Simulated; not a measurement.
# One shape, several levels: CH3Cl (chloromethane)

We compute a comparison of 6 runs (UHF/STO-3G, UB3LYP/STO-3G, UPBE0/STO-3G, RPA@PBE/STO-3G, UMP2/STO-3G, FCI/STO-3G) of CH3Cl (chloromethane). 

Program for the calculation: unnamed code.

46 further runs of the same task are left out: 3 that didn't finish, 43 set aside as unsound or not needed.

## Step 1: The system as given

CH3Cl: 5 atoms, total charge 0, spin state singlet. As SMILES, `CCl`. The H4–C1 distance was set to 1.631 Å, away from the relaxed value. At this shape a bond of the SMILES string is far longer than usual.

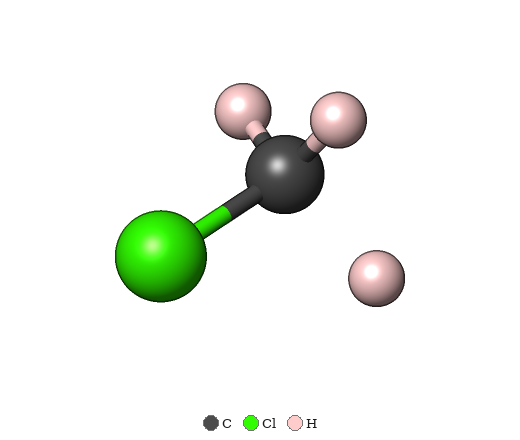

The structure, seen from a chosen angle (carbon dark grey, chlorine green, hydrogen pink).

## Step 2: A single-point energy at UHF/STO-3G (run 1)

Input file job.yaml:

```yaml
crystal:
  periodic: [false, false, false]
  atoms:
    - {symbol: C, position_ang: [0.258634, 0.063548, 0.436984]}
    - {symbol: Cl, position_ang: [1.848934, -0.237252, -0.286816]}
    - {symbol: H, position_ang: [0.094734, -0.661852, 1.230384]}
    - {symbol: H, position_ang: [-0.880000, -0.097100, -0.720100]}
    - {symbol: H, position_ang: [0.245734, 1.073248, 0.840784]}
basis:
  gaussian: {orbitals: STO-3G}
magnetization: {spin_polarized: true, initial_magnetization: 0}
hamiltonian: {xc: hf}
accuracy: high
```

On the command line:

```console
$ dft run job.yaml --threads 1 --pin off --max-ram 2610MiB --events-out events.jsonl --progress --plain --runs-dir runs
```

Output:

```text
Warning: RAYON_NUM_THREADS=1 ignored (pool sized by the plan → 1); use --threads N
Functional definition: HF
  name "HF"
  exchange = exact_x
  correlation = 0
285 factors; integrals over basis functions are off by at most 1.6e-8 eV
mean field evaluation 1: about -13429.9947 eV, gradient 1.3e1 eV
mean field evaluation 2: about -13430.0582 eV, gradient 1.3e1 eV
mean field evaluation 4: about -13431.5594 eV, gradient 8.1e-1 eV
mean field evaluation 8: about -13431.5660 eV, gradient 3.1e-6 eV
mean field evaluation 16: about -13431.6347 eV, gradient 4.5e-2 eV
mean field -13431.63488793 eV, -493.6034778425 hartree, gradient 1.2e-8 eV, S^2 0.214911; 1 other end points of the search recorded, 0 dependent functions left out
reference -13431.63488793 eV, -493.6034778425 hartree; 13, 13 occupied and 4, 4 virtual orbitals, 285 factors
Total energy: -13431.63488793 eV, -493.6034778425 hartree
```

Run time: 0.14 s. Hardware: 1 thread of Arm Neoverse V1, shared host.

## Step 3: The energy at UB3LYP/STO-3G (run 2)

Input file molecule.yaml:

```yaml
basis:
  gaussian:
    orbitals: STO-3G
crystal:
  periodic: [false, false, false]
  atoms:
    - {symbol: C, position_ang: [0.258634, 0.063548, 0.436984]}
    - {symbol: Cl, position_ang: [1.848934, -0.237252, -0.286816]}
    - {symbol: H, position_ang: [0.094734, -0.661852, 1.230384]}
    - {symbol: H, position_ang: [-0.880000, -0.097100, -0.720100]}
    - {symbol: H, position_ang: [0.245734, 1.073248, 0.840784]}
magnetization:
  spin_polarized: true
  initial_magnetization: 0
hamiltonian:
  xc: {name: B3LYP}
accuracy: high
```

On the command line:

```console
$ dft run molecule.yaml --threads 1 --pin off --max-ram 2610MiB --events-out events.jsonl --progress --plain --runs-dir runs
```

Output:

```text
Warning: RAYON_NUM_THREADS=1 ignored (pool sized by the plan → 1); use --threads N
Functional definition: B3LYP
  name "B3LYP"
  parameter a0 = 0.2
  parameter ax = 0.72
  parameter ac = 0.81
  exchange = (1 - a0 - ax)*slater_x + ax*b88_x + a0*exact_x
  correlation = (1 - ac)*vwn_rpa_c + ac*lyp_c
285 factors; integrals over basis functions are off by at most 1.6e-8 eV
mean field evaluation 1: about -13455.8083 eV, gradient 1.1e1 eV
mean field evaluation 2: about -13455.0888 eV, gradient 1.5e1 eV
mean field evaluation 4: about -13456.6415 eV, gradient 1.6e-1 eV
mean field evaluation 8: about -13456.5947 eV, gradient 8.2e-4 eV
mean field -13456.59465108 eV, -494.5207322196 hartree, gradient 1.5e-8 eV, S^2 0.000000; 0 other end points of the search recorded, 0 dependent functions left out
reference -13456.59467726 eV, -494.5207331820 hartree; 13, 13 occupied and 4, 4 virtual orbitals, 285 factors
Total energy: -13456.59467726 eV, -494.5207331820 hartree
```

Run time: 1.4 s. Hardware: 1 thread of Arm Neoverse V1, shared host; peak memory 0.12 GiB.

Runs 3 to 5 aren't shown in full; the table further down has their settings and results.

## Step 4: The energy at FCI/STO-3G (run 6)

Input file input.yaml:

```yaml
crystal:
  periodic: [false, false, false]
  atoms:
    - symbol: C
      position_ang: [0.258634, 0.063548, 0.436984]
    - symbol: Cl
      position_ang: [1.848934, -0.237252, -0.286816]
    - symbol: H
      position_ang: [0.094734, -0.661852, 1.230384]
    - symbol: H
      position_ang: [-0.880000, -0.097100, -0.720100]
    - symbol: H
      position_ang: [0.245734, 1.073248, 0.840784]
basis:
  gaussian:
    orbitals: STO-3G
accuracy: high
correlation:
  method: fci
  frozen_orbitals: {C: 1, Cl: 5, H: 0}
```

On the command line:

```console
$ dft run input.yaml --threads 1 --pin off --max-ram 2610MiB --events-out events.jsonl --progress --plain --runs-dir runs
```

Output:

```text
Warning: RAYON_NUM_THREADS=1 ignored (pool sized by the plan → 1); use --threads N
Functional definition: HF
  name "HF"
  exchange = exact_x
  correlation = 0
285 factors; integrals over basis functions are off by at most 1.6e-8 eV
mean field evaluation 1: about -13429.9947 eV, gradient 1.9e1 eV
mean field evaluation 2: about -13430.0582 eV, gradient 1.9e1 eV
mean field evaluation 4: about -13431.5595 eV, gradient 1.1e0 eV
mean field evaluation 8: about -13431.5660 eV, gradient 3.5e-6 eV
mean field -13431.56595792 eV, -493.6009447113 hartree, gradient 2.8e-9 eV, S^2 0.000000; 0 other end points of the search recorded, 0 dependent functions left out; unrestricted orbitals would lower it
mean field evaluation 16: about -13431.6336 eV, gradient 1.6e-1 eV
6 core orbitals not correlated: weight in the atoms' cores, before any rotation towards them, 1.000 or more for the frozen orbitals, at most 0.000 for the correlated occupied ones
reference -13431.56595792 eV, -493.6009447113 hartree; 7, 7 occupied and 4, 4 virtual orbitals, 285 factors
state -13434.84132061 eV, -493.7213120700 hartree
Total energy: -13434.84132061 eV, -493.7213120700 hartree
```

It took 0.5 s on 1 thread of Arm Neoverse V1, shared host.

## Step 5: Overview of the runs

| run | level | frozen core orbitals | energy (Eh) | wall time |
| --- | --- | --- | --- | --- |
| 1 | UHF/STO-3G | – | -493.603478 | 0.14 s |
| 2 | UB3LYP/STO-3G | – | -494.520733 | 1.4 s |
| 3 | UPBE0/STO-3G | – | -494.341203 | 1.4 s |
| 4 | RPA@PBE/STO-3G | 6 | -493.766559 | 1.2 s |
| 5 | UMP2/STO-3G | 6 | -493.673915 | 0.14 s |
| 6 | FCI/STO-3G | 6 | -493.721312 | 0.5 s |

## Step 6: Results

| quantity | value |
| --- | --- |
| run 6: total energy | -493.72131 Eh |
| run 6: correlation energy (6 core orbitals frozen) | -120.4 mEh |

In words: Against full CI in this basis: UHF +117.8 mEh; UMP2 +47.4 mEh. Totals of different functionals can't be ranked against each other. In runs 1, 2, 3, 4, 5, 6 the basis is minimal, so the values are rough. Spin contamination of the reference: run 1 ⟨S²⟩ = 0.21, run 5 ⟨S²⟩ = 0.21. All runs together took 4.8 s, the longest 1.4 s.
